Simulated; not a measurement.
# HfGe (model cell, started as zinc blende), mode at q = (0, 0.25, -0.25) of 13.2i cm⁻¹, pattern of space group no. 28: energy from the parent against largest atomic shift, fitted and tested on a withheld row

System: HfGe (model cell, started as zinc blende), mode at q = (0, 0.25, -0.25) of 13.2i cm⁻¹, pattern of space group no. 28, 4 Hf and 4 Ge in the cell. Cell as run: a = 4.258, b = 6.021, c = 8.515 Å, angles 90.0, 90.0, 90.0°, 8 atoms. From the study “What HfGe (model cell, started as zinc blende) distorts into”.

Method: DFT PBEsol, scalar-relativistic, plane waves, PAW. Settings shared by all rows: cutoff 420 eV, Gaussian occupations, smearing width 0.01 eV. How so shallow a well moves with the k mesh was not tested. Each path keeps the symmetry of its pattern, so a lower phase may lie along a pattern not tried. The volume moved by more than a tenth on the k mesh of the start, so the energy gain is rough. Spin-orbit coupling is left out, which can matter for the heavy elements here. The starting cell was built on a prototype and not taken from a measurement, so the phase need not exist.

The table, with one value held back:

```csv
largest atomic shift (Å),energy from the parent (meV/atom)
0,0.000
0.04,-0.029
0.08,-0.109
0.14,-0.293
0.22,-0.553
0.32,-0.495
0.45,1.249
0.6,?
```

What energy from the parent should the row at largest atomic shift = 0.6 Å hold? Fit a suitable law to the other rows.

**Law.** Measured from the parent, where it is zero, the energy is expanded in even powers of the amplitude, as for a mode whose two signs are alike. In symbols, E = c2 u² + c4 u⁴ + c6 u⁶, with energy from the parent in meV/atom.

**Fit.** Least squares on 6 rows gives c2 = -17.6513, c4 = 132.828 and c6 = -75.0688.

```csv
largest atomic shift (Å),computed,fit,computed − fit
0.04,-0.029,-0.0279,-0.0011
0.08,-0.109,-0.1075,-0.0015
0.14,-0.293,-0.2955,0.0025
0.22,-0.553,-0.5517,-0.0013
0.32,-0.495,-0.4953,0.0003
0.45,1.249,1.2490,0.0000
```

The quadratic term is negative, so the parent is unstable along this mode; the fit's minimum lies at u = 0.266 Å, 0.611 meV/atom down.

**Prediction.** At largest atomic shift = 0.6 Å the law predicts 7.3576 meV/atom. The computed value is 6.927 meV/atom, 0.4306 below the prediction (5.9 % of it). The row lies beyond the fitted rows, so this is an extrapolation. The miss is 310 times the rms residual of the fit, 0.0014.

So the prediction fails: the law follows the fitted rows but not this one.

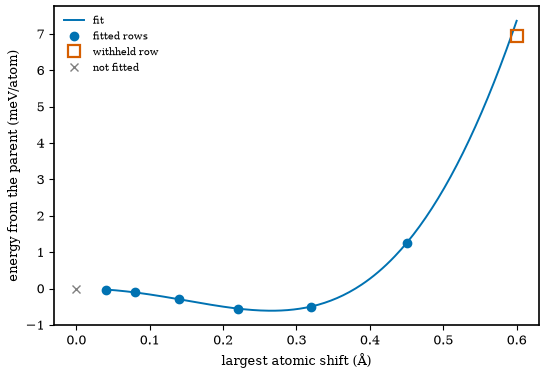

The rows, the fitted law and the withheld row.

Measured cost of this study's runs, whether or not they are used above (PBEsol, HfGe, cutoff 420 eV), all on 4 threads of Intel Xeon 6975P-C (Granite Rapids), shared host:

| run | atoms | k-mesh | q-mesh | runs | wall time |
| --- | --- | --- | --- | --- | --- |
| SCF | 2 | 6×6×6 | – | 1 | 0.82 s |
| cell relaxation | 2 | 12×12×12 | – | 3 | 11 to 37 s each |
| cell relaxation | 2 | 10×10×10 | – | 1 | 7.2 s |
| DFPT phonons | 2 | 12×12×12 | 4×4×4 | 1 | 14 min |
| SCF | 8 | 8×6×4 | – | 8 | 26 to 30 s each |

[Logs are printed without paths, hosts, clocks, repeated set-up lines and the standing remarks that a program may print on its own settings, such as how far it seeks lower states.]

[Hosts, paths, dates, database ids (printed as entryN), source tags and the programs' standing remarks are cut or masked in the printed files.]
